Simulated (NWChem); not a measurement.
**Single-point calculation, with input and output: CH7BCuNO (part 1 of 2)**

The run: single-point calculation of CH7BCuNO. Method and program: r2SCAN/pcseg-1, RKS (NWChem 7.3.0).

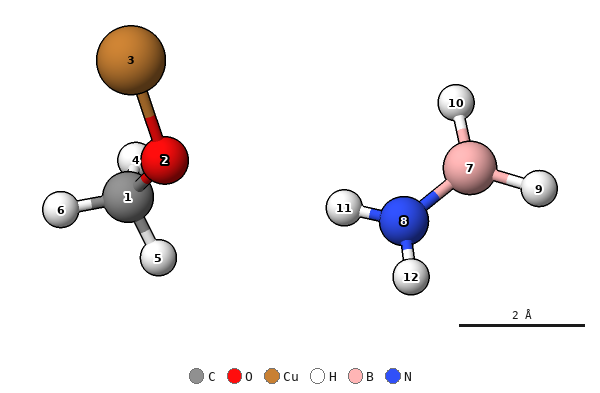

**Figure 1.** The structure as given in the input (ball-and-stick view, seen at a tilt; atoms are numbered from 1 in the order of the input). Sticks mark near contacts. Bond lengths as drawn: B–H 1.20 Å, B–N 1.38 Å, Cu–O 1.79 Å, C–H 1.10 Å, C–O 1.39 Å and H–N 1.01 Å.

**Key numbers**

| quantity | value |
| --- | --- |
| outcome | converged |
| total energy | −1837.298687 hartree |
| basis functions | 122 |
| dipole moment | 4.04 D |
| hardware | 1 thread of Intel Xeon (Granite Rapids), 16 GiB of memory available, shared host |
| wall time | 3 min |
| peak memory | 0.12 GiB |

**Input**
```
start geom
title "CH7BCuNO"
memory 2200 mb
charge 0

geometry units atomic noautosym nocenter noautoz
  C   0.83595815 -0.33981055  0.03726540
  O  -0.81679632  1.53763235 -0.77286019
  Cu -4.11361252  1.40459563 -0.01999330
  H   0.38865997 -2.23010359 -0.71031026
  H   2.74306975  0.13640043 -0.64209114
  H   0.96275877 -0.50875207  2.10802729
  B   0.45905227  2.85409116 -9.88899350
  N   1.64644278  3.34464517 -7.60890665
  H   1.01414042  4.08734533 -11.70233690
  H  -1.09143022  1.20989715 -9.98691911
  H   1.27301400  2.38354936 -6.01203138
  H   2.96513147  4.69589383 -7.39060549
end

basis spherical bse
  C library pcseg-1
  O library pcseg-1
  Cu library pcseg-1
  H library pcseg-1
  B library pcseg-1
  N library pcseg-1
end

dft
  xc r2scan
  mult 1
  grid fine
  convergence energy 1e-08
  iterations 100
  mulliken
  noprint "final vectors analysis"
end

task dft
```

Launch command:
```bash
nwchem geom.nw > geom.out
```

**What the program printed**
```
Northwest Computational Chemistry Package (NWChem) 7.3.0
             --------------------------------------------------------

           Job information
           ---------------

    nwchem branch   = 7.3.0
    use scalapack   = T
    input           = geom.nw
    prefix          = geom.
    data base       = ./geom.db
    status          = startup
    nproc           =        1

           Memory information
           ------------------

    heap     =     72089596 doubles =      550.0 Mbytes
    stack    =     72089601 doubles =      550.0 Mbytes
    global   =    144179200 doubles =     1100.0 Mbytes (distinct from heap & stack)
    total    =    288358397 doubles =     2200.0 Mbytes
    verify   = yes
    hardfail = no

           Directory information
           ---------------------

  0 permanent = .
  0 scratch   = .

                                NWChem Input Module
                                -------------------

                                     CH7BCuNO
                                     --------

                             Geometry "geometry" -> ""
                             -------------------------

 Output coordinates in a.u. (scale by  1.000000000 to convert to a.u.)

  No.       Tag          Charge          X              Y              Z
 ---- ---------------- ---------- -------------- -------------- --------------
    1 C                    6.0000     0.83595815    -0.33981055     0.03726540
    2 O                    8.0000    -0.81679632     1.53763235    -0.77286019
    3 Cu                  29.0000    -4.11361252     1.40459563    -0.01999330
    4 H                    1.0000     0.38865997    -2.23010359    -0.71031026
    5 H                    1.0000     2.74306975     0.13640043    -0.64209114
    6 H                    1.0000     0.96275877    -0.50875207     2.10802729
    7 B                    5.0000     0.45905227     2.85409116    -9.88899350
    8 N                    7.0000     1.64644278     3.34464517    -7.60890665
    9 H                    1.0000     1.01414042     4.08734533   -11.70233690
   10 H                    1.0000    -1.09143022     1.20989715    -9.98691911
   11 H                    1.0000     1.27301400     2.38354936    -6.01203138
   12 H                    1.0000     2.96513147     4.69589383    -7.39060549

      Atomic Mass
      -----------

      C                 12.000000
      O                 15.994910
      Cu                62.929800
      H                  1.007825
      B                 11.009310
      N                 14.003070

 Effective nuclear repulsion energy (a.u.)     258.5512934130

            Nuclear Dipole moment (a.u.)
            ----------------------------
        X                 Y               Z
 ---------------- ---------------- ----------------
   -98.7376797700    98.4526712000  -143.5826758600

            XYZ format geometry
            -------------------
    12
 geometry
 C                     0.44237003    -0.17982001     0.01972000
 O                    -0.43223003     0.81368006    -0.40898003
 Cu                   -2.17683016     0.74328005    -0.01058000
 H                     0.20567001    -1.18012008    -0.37588003
 H                     1.45157010     0.07218000    -0.33978002
 H                     0.50947004    -0.26922002     1.11552008
 B                     0.24292002     1.51032011    -5.23303038
 N                     0.87126006     1.76991013    -4.02646029
 H                     0.53666004     2.16293016    -6.19261045
 H                    -0.57756004     0.64025005    -5.28485038
 H                     0.67365005     1.26132009    -3.18143023
 H                     1.56908011     2.48496018    -3.91094028

 ==============================================================================
                                internuclear distances
 ------------------------------------------------------------------------------
       center one      |      center two      | atomic units |       a.u.
 ------------------------------------------------------------------------------
    2 O                |   1 C                |     2.62920  |     2.62920
    3 Cu               |   2 O                |     3.38430  |     3.38430
    4 H                |   1 C                |     2.08138  |     2.08138
    5 H                |   1 C                |     2.07975  |     2.07975
    6 H                |   1 C                |     2.08151  |     2.08151
    8 N                |   7 B                |     2.61712  |     2.61712
    9 H                |   7 B                |     2.26213  |     2.26213
   10 H                |   7 B                |     2.26207  |     2.26207
   11 H                |   8 N                |     1.90083  |     1.90083
   12 H                |   8 N                |     1.90065  |     1.90065
 ------------------------------------------------------------------------------
                         number of included internuclear distances:         10
 ==============================================================================

 ==============================================================================
                                 internuclear angles
 ------------------------------------------------------------------------------
        center 1       |       center 2       |       center 3       |  degrees
 ------------------------------------------------------------------------------
    2 O                |   1 C                |   4 H                |   113.75
    2 O                |   1 C                |   5 H                |   108.20
    2 O                |   1 C                |   6 H                |   113.75
    4 H                |   1 C                |   5 H                |   106.72
    4 H                |   1 C                |   6 H                |   107.26
    5 H                |   1 C                |   6 H                |   106.72
    1 C                |   2 O                |   3 Cu               |   121.05
    8 N                |   7 B                |   9 H                |   119.00
    8 N                |   7 B                |  10 H                |   119.01
    9 H                |   7 B                |  10 H                |   121.99
    7 B                |   8 N                |  11 H                |   123.23
    7 B                |   8 N                |  12 H                |   123.24
   11 H                |   8 N                |  12 H                |   113.53
 ------------------------------------------------------------------------------
                            number of included internuclear angles:         13
 ==============================================================================

                      Basis "ao basis" -> "" (spherical)
                      -----
  [basis functions not shown]

 Summary of "ao basis" -> "" (spherical)
 ------------------------------------------------------------------------------
       Tag                 Description            Shells   Functions and Types
 ---------------- ------------------------------  ------  ---------------------
 C                          pcseg-1                  6       14   3s2p1d
 O                          pcseg-1                  6       14   3s2p1d
 Cu                         pcseg-1                 11       31   5s3p2d1f
 H                          pcseg-1                  3        5   2s1p
 B                          pcseg-1                  6       14   3s2p1d
 N                          pcseg-1                  6       14   3s2p1d

                                 NWChem DFT Module
                                 -----------------

                                     CH7BCuNO

 Summary of "ao basis" -> "ao basis" (spherical)
 ------------------------------------------------------------------------------
       Tag                 Description            Shells   Functions and Types
 ---------------- ------------------------------  ------  ---------------------
 C                          pcseg-1                  6       14   3s2p1d
 O                          pcseg-1                  6       14   3s2p1d
 Cu                         pcseg-1                 11       31   5s3p2d1f
 H                          pcseg-1                  3        5   2s1p
 B                          pcseg-1                  6       14   3s2p1d
 N                          pcseg-1                  6       14   3s2p1d

  Caching 1-el integrals
  itol2e modified to match energy
  convergence criterion.
  tol_rho modified to match energy
  convergence criterion.

            General Information
            -------------------
          SCF calculation type: DFT
          Wavefunction type:  closed shell.
          No. of atoms     :    12
          No. of electrons :    62
           Alpha electrons :    31
            Beta electrons :    31
          Charge           :     0
          Spin multiplicity:     1
          Use of symmetry is: off; symmetry adaption is: off
          Maximum number of iterations: 100
          AO basis - number of functions:   122
                     number of shells:    56
          Convergence on energy requested:  1.00D-08
          Convergence on density requested:  1.00D-05
          Convergence on gradient requested:  5.00D-04

              XC Information
              --------------
                      r^2SCAN Method XC Functional
               r^2SCAN metaGGA Exchange Functional  1.000
                     r^2SCAN Correlation Potential  1.000
```
